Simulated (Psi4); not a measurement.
**ZnBrF: single-point calculation**

- system: ZnBrF, SMILES [F][Zn][Br]
- method: B3LYP/def2-TZVPP, RKS, dispersion D4 (Psi4 1.11)

The geometry was optimised with PBE0/def2-TZVP.

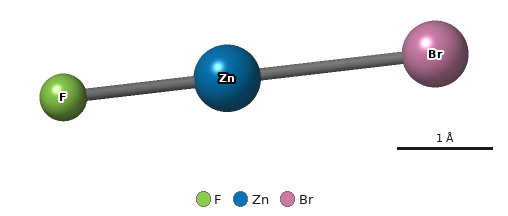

The structure (ball-and-stick view, seen at an oblique angle). Sticks mark near contacts. Bond lengths as drawn: Br–Zn 2.21 Å and F–Zn 1.74 Å.

Key numbers

```tsv
quantity	value
outcome	converged
total energy	−4453.610949 hartree
dispersion energy	−0.002893 hartree
basis functions	143
HOMO	−8.63 eV
LUMO	−2.22 eV
dipole moment	1.01 D
hardware	2 threads of AMD EPYC (Zen 3), 128 GiB of memory available, shared host
wall time	13 s (CPU time 29 s)
peak memory	0.83 GiB
```

The input (calc.inp)
```
memory 3.3 GB

molecule {
  0 1
  F      1.884800     0.193100    -1.968630
  Zn     1.002590    -0.066910    -0.488790
  Br    -0.116370    -0.396690     1.388170
  units angstrom
  symmetry c1
}

set {
  basis def2-TZVPP
  reference rks
  scf_type df
  dft_radial_points 99
  dft_spherical_points 590
}

energy('b3lyp-d4')
print_variables()
```

Launch command:
```bash
psi4 calc.inp calc.out -n 2
```

Output
```
Psi4 1.11 release

   => Loading Basis Set <=

    Name: DEF2-TZVPP
    Role: ORBITAL
    Keyword: BASIS

   => B3LYP-D4(BJ,EEQ)ATM: Empirical Dispersion <=

        a1 =       0.408680
        a2 =       4.538071
       alp =      16.000000
        s6 =       1.000000
        s8 =       2.029294
        s9 =       1.000000
        ga =       3.000000
        gc =       2.000000
        wf =       6.000000

         ---------------------------------------------------------
                                   SCF
                              RKS Reference
                        2 Threads,   3147 MiB Core
         ---------------------------------------------------------

  ==> Geometry <==

    Molecular point group: c1
    Full point group: C_inf_v

    Geometry (in Angstrom), charge = 0, multiplicity = 1:

       Center              X                  Y                   Z               Mass
    ------------   -----------------  -----------------  -----------------  -----------------
         F            0.000001852249    -0.000002956133    -2.615428372455    18.998403162730
         ZN           0.000001852249    -0.000002956133    -0.873066151274    63.929142010000
         BR          -0.000001946347     0.000003106311     1.336867144450    78.918337600000

  Running in c1 symmetry.

  Rotational constants: A = ************  B =      0.05272  C =      0.05272 [cm^-1]
  Rotational constants: A = ************  B =   1580.63566  C =   1580.63566 [MHz]
  Nuclear repulsion =  375.604702147961234

  Charge       = 0
  Multiplicity = 1
  Electrons    = 74
  Nalpha       = 37
  Nbeta        = 37

  ==> Algorithm <==

  SCF Algorithm Type is DF.
  DIIS enabled.
  MOM disabled.
  Fractional occupation disabled.
  Guess Type is SAD.
  Energy threshold   = 1.00e-06
  Density threshold  = 1.00e-06
  Integral threshold = 1.00e-12

  ==> Primary Basis <==

  Basis Set: DEF2-TZVPP
    Blend: DEF2-TZVPP
    Number of shells: 45
    Number of basis functions: 143
    Number of Cartesian functions: 171
    Spherical Harmonics?: true
    Max angular momentum: 4

  ==> DFT Potential <==

   => LibXC <=

    Version 7.1.2

   => Composite Functional: B3LYP-D4BJEEQATM <=

    B3LYP-d4bjeeqatm Hyb-GGA Exchange-Correlation Functional

    Deriv               =              1
    GGA                 =           TRUE
    Meta                =          FALSE

    Exchange Hybrid     =           TRUE
    MP2 Hybrid          =          FALSE

   => Exchange Functionals <=

    0.0800   Slater exchange
    0.7200         Becke 88

   => Exact (HF) Exchange <=

    0.2000               HF

   => Correlation Functionals <=

    0.1900   Vosko, Wilk & Nusair (VWN5_RPA)
    0.8100   Lee, Yang & Parr

   => LibXC Density Thresholds  <==

    XC_HYB_GGA_XC_B3LYP:  1.00E-15

   => Molecular Quadrature <=

    Radial Scheme          =       TREUTLER
    Pruning Scheme         =           NONE
    Nuclear Scheme         =       TREUTLER

    Blocking Scheme        =         OCTREE
    BS radius alpha        =              1
    Pruning alpha          =              1
    Radial Points          =             99
    Spherical Points       =            590
    Total Points           =         166258
    Total Blocks           =           1339
    Max Points             =            256
    Max Functions          =            131
    Weights Tolerance      =       1.00E-15

   => Loading Basis Set <=

    Name: (DEF2-TZVPP AUX)
    Role: JKFIT
    Keyword: DF_BASIS_SCF

  ==> Integral Setup <==

  DFHelper Memory: AOs need 0.094 GiB; user supplied 1.877 GiB.
  SCF_SUBTYPE=INCORE selected. In-core MEM_DF algorithm will be used.
  Using in-core AOs.

  ==> MemDFJK: Density-Fitted J/K Matrices <==

    J tasked:                   Yes
    K tasked:                   Yes
    wK tasked:                   No
    Memory [MiB]:              1922
    Algorithm:                 Core
    Schwarz Cutoff:           1E-12
    Mask sparsity (%):       7.8439
    Fitting Condition:        1E-10

   => Auxiliary Basis Set <=

  Basis Set: (DEF2-TZVPP AUX)
    Blend: DEF2-UNIVERSAL-JKFIT
    Number of shells: 143
    Number of basis functions: 607
    Number of Cartesian functions: 841
    Spherical Harmonics?: true
    Max angular momentum: 6

  Cached 100.0% of DFT collocation blocks in 0.428 [GiB].

  Minimum eigenvalue in the overlap matrix is 5.8936118613E-03.
  Reciprocal condition number of the overlap matrix is 1.4764965604E-03.
    Using symmetric orthogonalization.

  ==> Pre-Iterations <==

  SCF Guess: Superposition of Atomic Densities via on-the-fly atomic UHF (no occupation information).

   -------------------------
    Irrep   Nso     Nmo
   -------------------------
     A        143     143
   -------------------------
    Total     143     143
   -------------------------

  ==> Iterations <==

                           Total Energy        Delta E     RMS |[F,P]|

   @DF-RKS iter SAD: -4449.22769155172136   -4.44923e+03   0.00000e+00
   @DF-RKS iter   1: -4450.73890905467397   -1.51122e+00   3.07244e-02 DIIS/ADIIS
   @DF-RKS iter   2: -4404.22336815844119    4.65155e+01   6.65386e-02 DIIS/ADIIS
   @DF-RKS iter   3: -4453.23381873039671   -4.90105e+01   1.00776e-02 DIIS/ADIIS
   @DF-RKS iter   4: -4453.43204711651924   -1.98228e-01   4.69694e-03 DIIS/ADIIS
   @DF-RKS iter   5: -4453.60294025970870   -1.70893e-01   1.27054e-03 DIIS/ADIIS
   @DF-RKS iter   6: -4453.60764513288996   -4.70487e-03   7.34927e-04 DIIS/ADIIS
   @DF-RKS iter   7: -4453.61075493804583   -3.10981e-03   1.79149e-04 DIIS/ADIIS
   @DF-RKS iter   8: -4453.61094576931191   -1.90831e-04   2.15535e-05 DIIS
   @DF-RKS iter   9: -4453.61094907890219   -3.30959e-06   2.94080e-06 DIIS
   @DF-RKS iter  10: -4453.61094914432579   -6.54236e-08   1.53598e-06 DIIS
   @DF-RKS iter  11: -4453.61094915813828   -1.38125e-08   2.08150e-07 DIIS
  Energy and wave function converged.

  ==> Post-Iterations <==

   Electrons on quadrature grid:
      Ntotal   =   73.9999989063 ; deviation = -1.094e-06

    Orbital Energies [Eh]
    ---------------------

    Doubly Occupied:

       1A   -482.867386     2A   -347.332497     3A    -62.515491
       4A    -56.330649     5A    -56.328592     6A    -56.328592
       7A    -42.281263     8A    -37.261204     9A    -37.261204
      10A    -37.257564    11A    -24.638309    12A     -8.706205
      13A     -6.532785    14A     -6.526120    15A     -6.526120
      16A     -4.896977    17A     -3.289183    18A     -3.289183
      19A     -3.284954    20A     -2.647931    21A     -2.645860
      22A     -2.645860    23A     -2.640527    24A     -2.640526
      25A     -1.123625    26A     -0.784026    27A     -0.575931
      28A     -0.571933    29A     -0.571933    30A     -0.567737
      31A     -0.567737    32A     -0.416252    33A     -0.382558
      34A     -0.382558    35A     -0.378287    36A     -0.317037
      37A     -0.317037

    Virtual:

      38A     -0.081560    39A     -0.022552    40A     -0.022552
      41A      0.056188    42A      0.097464    43A      0.149307
      44A      0.149307    45A      0.190040    46A      0.193294
      47A      0.193294    48A      0.262854    49A      0.262854
      50A      0.273112    51A      0.273112    52A      0.318947
      53A      0.332219    54A      0.332219    55A      0.424064
      56A      0.505032    57A      0.505032    58A      0.520691
      59A      0.682177    60A      0.731678    61A      0.731678
      62A      0.892255    63A      1.036016    64A      1.082248
      65A      1.082248    66A      1.130542    67A      1.130542
      68A      1.200310    69A      1.330904    70A      1.330905
      71A      1.432162    72A      1.432162    73A      1.507873
      74A      1.507874    75A      1.512522    76A      1.512522
      77A      1.513905    78A      1.599110    79A      1.599110
      80A      1.606862    81A      1.629533    82A      1.629533
      83A      1.781366    84A      1.989515    85A      1.989515
      86A      2.157290    87A      2.157290    88A      2.260367
      89A      2.260367    90A      2.391862    91A      2.734313
      92A      3.268536    93A      3.268536    94A      3.296224
      95A      3.775975    96A      3.786322    97A      3.786322
      98A      3.791841    99A      3.791841   100A      3.861084
     101A      3.861084   102A      3.968649   103A      3.968653
     104A      4.003961   105A      4.056667   106A      4.056667
     107A      4.241946   108A      4.352994   109A      4.704035
     110A      4.704035   111A      4.822458   112A      4.822458
     113A      5.386156   114A      6.888655   115A      6.888655
     116A      6.903975   117A      6.903975   118A      6.919949
     119A      6.919949   120A      6.949360   121A      7.376975
     122A      8.282425   123A      8.282428   124A      8.389879
     125A      8.389879   126A      8.752759   127A     14.159876
     128A     14.159906   129A     14.163006   130A     14.163006
     131A     14.164507   132A     14.164522   133A     14.167384
     134A     14.167384   135A     14.185836   136A     14.920862
     137A     14.920862   138A     14.926696   139A     14.926697
     140A     14.955402   141A     14.955402   142A     15.089961
     143A     56.799376

    Final Occupation by Irrep:
              A
    DOCC [    37 ]
    NA   [    37 ]
    NB   [    37 ]

  @DF-RKS Final Energy: -4453.61094915813828

   => Energetics <=

    Nuclear Repulsion Energy =            375.6047021479612340
    One-Electron Energy =               -6953.2631985275693296
    Two-Electron Energy =                2263.2846356705485960
    DFT Exchange-Correlation Energy =    -139.2341956254819593
    Empirical Dispersion Energy =          -0.0028928235961455
    VV10 Nonlocal Energy =                  0.0000000000000000
    Total Energy =                      -4453.6109491581382827

Computation Completed

Properties will be evaluated at   0.000000,   0.000000,   0.000000 [a0]

Properties computed using the SCF density matrix

 Multipole Moments:

 ------------------------------------------------------------------------------------
     Multipole            Electronic (a.u.)      Nuclear  (a.u.)        Total (a.u.)
 ------------------------------------------------------------------------------------

 L = 1.  Multiply by 2.5417464519 to convert [e a0] to [Debye]
 Dipole X            :         -0.0000058            0.0000078            0.0000020
 Dipole Y            :          0.0000093           -0.0000124           -0.0000031
 Dipole Z            :          5.9542611           -5.5567205            0.3975406
 Magnitude           :                                                    0.3975406

 ------------------------------------------------------------------------------------

	total time  =         10 seconds =       0.17 minutes

  Variable Map:
  ----------------------------------------------------------------------------
  "B3LYP-D4(BJ,EEQ)ATM DISPERSION CORRECTION ENERGY" =>      -0.002892823596
  "CURRENT ENERGY"                                   =>   -4453.610949158138
  "CURRENT REFERENCE ENERGY"                         =>   -4453.610949158138
  "DD SOLVATION ENERGY"                              =>       0.000000000000
  "DFT FUNCTIONAL TOTAL ENERGY"                      =>   -4453.608056334542
  "DFT TOTAL ENERGY"                                 =>   -4453.610949158138
  "DFT VV10 ENERGY"                                  =>       0.000000000000
  "DFT XC ENERGY"                                    =>    -139.234195625482
  "DISPERSION CORRECTION ENERGY"                     =>      -0.002892823596
  "GRID ELECTRONS ALPHA"                             =>      36.999999453161
  "GRID ELECTRONS BETA"                              =>      36.999999453161
  "GRID ELECTRONS TOTAL"                             =>      73.999998906322
  "NUCLEAR REPULSION ENERGY"                         =>     375.604702147961
  "ONE-ELECTRON ENERGY"                              =>   -6953.263198527569
  "PCM POLARIZATION ENERGY"                          =>       0.000000000000
  "PE ENERGY"                                        =>       0.000000000000
  "SCF ITERATION ENERGY"                             =>   -4453.610949158138
  "SCF ITERATIONS"                                   =>      11.000000000000
  "SCF TOTAL ENERGY"                                 =>   -4453.610949158138
  "TWO-ELECTRON ENERGY"                              =>    2263.284635670549
  "XC GRID RADIAL POINTS"                            =>      99.000000000000
  "XC GRID SPHERICAL POINTS"                         =>     590.000000000000
  "XC GRID TOTAL POINTS"                             =>  166258.000000000000

  Array Variable Map:
  ----------------------------------------------------------------------------
  "CURRENT DIPOLE"                                   =>       0.000001964354 ... 0.397540589679 1 by 3
  "SCF DIPOLE"                                       =>       0.000001964354 ... 0.397540589679 1 by 3
  "SCF TOTAL ENERGIES"                               =>   -4449.227691551721 ... -4453.610949158138 1 by 12

    Psi4 run time: 0:00:10.11
```

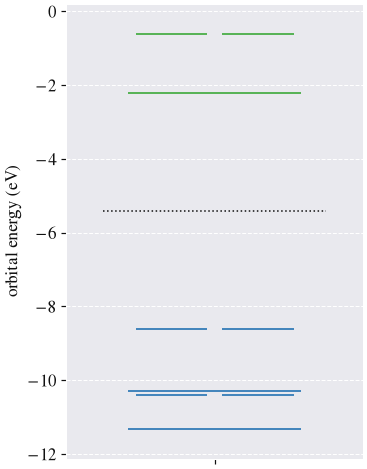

Orbital energies near the frontier; the dotted line parts filled from empty levels, and levels within 0.02 eV of each other stand side by side. Highest filled −8.63 eV, lowest empty −2.22 eV, 6.41 eV apart.
